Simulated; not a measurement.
ZnNH3ClF: geometry relaxation

ZnNH3ClF, computed with RKS PBE0-D4/def2-SVP.

The input holds or restrains some coordinates.

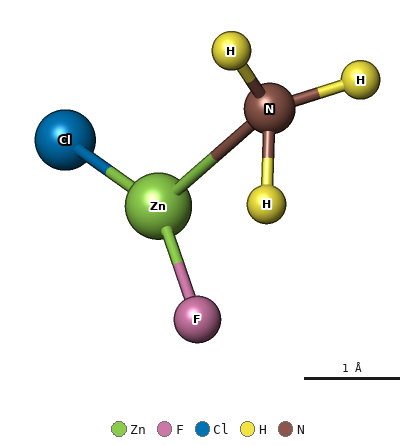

Figure 1. The input geometry (ball-and-stick view, seen at a tilt). Sticks mark near contacts.

## Input
```yaml
crystal:
  periodic: [false, false, false]
  atoms:
    - { symbol: Zn, position_ang: [-0.893339, -0.61368, -0.476114] }
    - { symbol: F, position_ang: [0.420275, -1.591278, -0.51814] }
    - { symbol: Cl, position_ang: [-2.944732, -0.223716, -0.859177] }
    - { symbol: H, position_ang: [1.068231, -0.320988, 0.152899] }
    - { symbol: "N", position_ang: [0.617106, 0.597387, 0.397326] }
    - { symbol: H, position_ang: [0.671198, 0.782012, 1.39679] }
    - { symbol: H, position_ang: [1.06136, 1.370362, -0.09368] }
basis:
  gaussian: { orbitals: def2-SVP }
hamiltonian:
  xc: pbe0
  dispersion: d4
output:
  forces: true
relax:
  f_tol: 0.02
  max_steps: 50
  escape_saddle: false
  constraints: [{ distance: [1, 3] }, { distance: [0, 1] }]
scf:
  lower_state_search: "off"
```

Command:
```bash
dft run input.yaml --threads 1 --pin off --max-ram 2560MiB --backend cpu --events-out ev --progress --plain --runs-dir out
```

## Output
```
The last accepted step is kept in [file] (removed where the run ends without a failure and the disk answers)
Engine: dft, aarch64-unknown-linux-gnu
Functional definition: PBE0
  parameter a = 0.25
  parameter kappa = 0.804
  parameter beta = 0.06672455060314922
  exchange = (1 - a)*pbe_x(kappa = kappa, mu = beta*pi^2/3) + a*exact_x
  correlation = pbe_c(beta = beta)
these checks for a lower state are left out or cut short: stability, starts, cluster_reference, orbital_swaps, neighbouring_geometries, increment
952 factors; integrals over basis functions are off by at most 4.8e-4 eV
mean field evaluation 1: about -65164.8290 eV, gradient 6.1e1 eV
mean field evaluation 2: about -65159.5159 eV, gradient 8.3e1 eV
mean field evaluation 4: about -65171.1505 eV, gradient 2.5e0 eV
mean field evaluation 8: about -65171.2590 eV, gradient 2.4e-1 eV
mean field evaluation 16: about -65171.2590 eV, gradient 2.2e-5 eV
mean field -65171.25903405 eV, -2394.9995948354 hartree, gradient 2.2e-6 eV, S^2 0.000000; 0 other end points of the search recorded, 0 dependent functions left out
the calculation of the forces begins
reference -65171.25906920 eV, -2394.9995961272 hartree; 33, 33 occupied and 59, 59 virtual orbitals, 952 factors
relax step   1: F+E_penalty+E_count = -65171.35750611 eV  Δ(F+E_penalty+E_count) = +0.000e0 eV  max|allowed force component| = 1.511e-1 eV/Å  Δτ_max = 0.0000 Å  (15 SCF iters, accepted)
  distance F 1 - H 3 held at 1.576000 Å   reaction = -1.1584e0 eV/Å
  distance Zn 0 - F 1 held at 1.638001 Å   reaction = -5.8650e0 eV/Å
these checks for a lower state are left out or cut short: stability, starts, cluster_reference, orbital_swaps, neighbouring_geometries, increment
952 factors; integrals over basis functions are off by at most 4.8e-4 eV
mean field -65171.26192843 eV, -2394.9997012019 hartree, gradient 3.3e-6 eV, S^2 0.000000; 0 other end points of the search recorded, 0 dependent functions left out
the calculation of the forces begins
reference -65171.26196360 eV, -2394.9997024942 hartree; 33, 33 occupied and 59, 59 virtual orbitals, 952 factors
relax step   2: F+E_penalty+E_count = -65171.36022881 eV  Δ(F+E_penalty+E_count) = -2.723e-3 eV  max|allowed force component| = 1.021e-1 eV/Å  Δτ_max = 0.0105 Å  (21 SCF iters, accepted)
  distance F 1 - H 3 held at 1.576000 Å   reaction = -1.1565e0 eV/Å
  distance Zn 0 - F 1 held at 1.638001 Å   reaction = -5.8313e0 eV/Å
these checks for a lower state are left out or cut short: stability, starts, cluster_reference, orbital_swaps, neighbouring_geometries, increment
952 factors; integrals over basis functions are off by at most 4.8e-4 eV
mean field evaluation 32: about -65171.2641 eV, gradient 3.3e-6 eV
mean field -65171.26414976 eV, -2394.9997828343 hartree, gradient 3.3e-6 eV, S^2 0.000000; 0 other end points of the search recorded, 0 dependent functions left out
the calculation of the forces begins
reference -65171.26418497 eV, -2394.9997841283 hartree; 33, 33 occupied and 59, 59 virtual orbitals, 952 factors
relax step   3: F+E_penalty+E_count = -65171.36219207 eV  Δ(F+E_penalty+E_count) = -1.963e-3 eV  max|allowed force component| = 2.583e-2 eV/Å  Δτ_max = 0.0206 Å  (21 SCF iters, accepted)
  distance F 1 - H 3 held at 1.576000 Å   reaction = -1.1719e0 eV/Å
  distance Zn 0 - F 1 held at 1.638001 Å   reaction = -5.7600e0 eV/Å
these checks for a lower state are left out or cut short: stability, starts, cluster_reference, orbital_swaps, neighbouring_geometries, increment
952 factors; integrals over basis functions are off by at most 4.8e-4 eV
mean field -65171.26422076 eV, -2394.9997854435 hartree, gradient 2.7e-6 eV, S^2 0.000000; 0 other end points of the search recorded, 0 dependent functions left out
the calculation of the forces begins
reference -65171.26425597 eV, -2394.9997867375 hartree; 33, 33 occupied and 59, 59 virtual orbitals, 952 factors
relax step   4: F+E_penalty+E_count = -65171.36233335 eV  Δ(F+E_penalty+E_count) = -1.413e-4 eV  max|allowed force component| = 1.069e-2 eV/Å  Δτ_max = 0.0082 Å  (13 SCF iters, accepted)
  distance F 1 - H 3 held at 1.576000 Å   reaction = -1.1745e0 eV/Å
  distance Zn 0 - F 1 held at 1.638001 Å   reaction = -5.7419e0 eV/Å
```

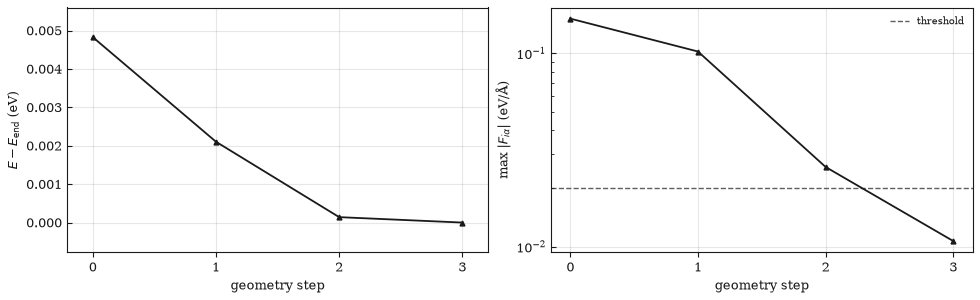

Figure 2. Progress of the restrained relaxation, step by step (the first geometry is step 0 here and step 1 in the log).

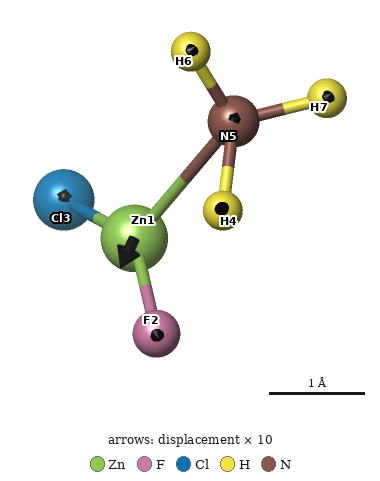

Figure 3. The starting structure with the displacements as black arrows, magnified 10 times (ball-and-stick view, seen at a tilt). The two geometries are laid on each other by the best rigid fit. Over 3 geometry steps the energy falls by 0.005 eV. The largest force component goes from 0.15 to 0.011 eV/Å. Zn1 moves most after the best rigid fit: 0.036 Å. By element the largest moves are Zn 0.036 Å, Cl 0.013 Å, H 0.012 Å, F 0.011 Å, N 0.010 Å. Among the contacts that change: Zn1–N5 2.124 → 2.164 Å. Among the angles that change: F2–Zn1–Cl3 151.6° → 154.2°. (Atoms are counted from 1 in the order of the input.)

```
Total energy: -65171.36236856 eV, -2395.0033923086 hartree
Atom 0 at    -0.903687    -0.645085    -0.491219 Å, force    -4.679593     3.334146     0.091131 eV/Å
Atom 1 at     0.429460    -1.596432    -0.517774 Å, force     4.204774    -4.282216    -0.589665 eV/Å
Atom 2 at    -2.949071    -0.212435    -0.855860 Å, force     0.008663    -0.000124     0.002220 eV/Å
Atom 3 at     1.057300    -0.315521     0.152199 Å, force     0.466085     0.962434     0.501912 eV/Å
Atom 4 at     0.618682     0.606765     0.401442 Å, force     0.002330    -0.010693    -0.003610 eV/Å
Atom 5 at     0.678524     0.787076     1.401186 Å, force    -0.000926    -0.001466    -0.001766 eV/Å
Atom 6 at     1.068891     1.375732    -0.090071 Å, force    -0.001333    -0.002082    -0.000222 eV/Å
Dipole moment:     0.750158     0.453268     0.375292 e Å
Checks for a lower state left out: stability, starts, cluster_reference, orbital_swaps, neighbouring_geometries, increment
```

## Trajectory as extended XYZ (Å, eV, eV/Å), 4 frames, from step=1 to step=4
```
7
Properties=species:S:1:pos:R:3:forces:R:3 step=1 energy=-65171.35751
Zn   -0.8933   -0.6137   -0.4761   -4.7948   3.3493   0.0669
F     0.4203   -1.5913   -0.5181    4.2341  -4.4567  -0.6509
Cl   -2.9447   -0.2237   -0.8592   -0.0114   0.0249   0.0069
H     1.0682   -0.3210    0.1529    0.4345   0.9372   0.4837
N     0.6171    0.5974    0.3973    0.1302   0.1395   0.0892
H     0.6712    0.7820    1.3968    0.0036   0.0026   0.0028
H     1.0614    1.3704   -0.0937    0.0039   0.0032   0.0014
7
Properties=species:S:1:pos:R:3:forces:R:3 step=2 energy=-65171.36023
Zn   -0.8963   -0.6227   -0.4805   -4.7804   3.3582   0.0742
F     0.4216   -1.5947   -0.5192    4.2254  -4.3778  -0.6220
Cl   -2.9474   -0.2236   -0.8598    0.0087   0.0173   0.0091
H     1.0600   -0.3193    0.1514    0.4679   0.9557   0.4997
N     0.6181    0.6028    0.3997    0.0829   0.0584   0.0448
H     0.6769    0.7846    1.3995   -0.0018  -0.0052  -0.0046
H     1.0672    1.3731   -0.0912   -0.0027  -0.0066  -0.0012
7
Properties=species:S:1:pos:R:3:forces:R:3 step=3 energy=-65171.36219
Zn   -0.9043   -0.6395   -0.4892   -4.6984   3.3453   0.0906
F     0.4258   -1.5949   -0.5181    4.2075  -4.2967  -0.5947
Cl   -2.9526   -0.2189   -0.8593    0.0258   0.0037   0.0082
H     1.0579   -0.3162    0.1521    0.4590   0.9706   0.5033
N     0.6204    0.6070    0.4020    0.0106  -0.0146  -0.0030
H     0.6813    0.7870    1.4018   -0.0017  -0.0033  -0.0045
H     1.0716    1.3756   -0.0893   -0.0028  -0.0050   0.0000
7
Properties=species:S:1:pos:R:3:forces:R:3 step=4 energy=-65171.36233
Zn   -0.9037   -0.6451   -0.4912   -4.6796   3.3341   0.0911
F     0.4295   -1.5964   -0.5178    4.2048  -4.2822  -0.5897
Cl   -2.9491   -0.2124   -0.8559    0.0087  -0.0001   0.0022
H     1.0573   -0.3155    0.1522    0.4661   0.9624   0.5019
N     0.6187    0.6068    0.4014    0.0023  -0.0107  -0.0036
H     0.6785    0.7871    1.4012   -0.0009  -0.0015  -0.0018
H     1.0689    1.3757   -0.0901   -0.0013  -0.0021  -0.0002
```

## Summary

```csv
quantity,value
outcome,converged under the restraints of the input
total energy,−65171.3624 eV
mean-field energy,−65171.2643 eV
"largest force (length of the vector) at the end, held atoms and coordinates included",6.030 eV/Å
hardware,"1 thread of Arm Neoverse V1, 24 GiB of memory available, shared host"
wall time,14 s
peak memory,0.17 GiB
```
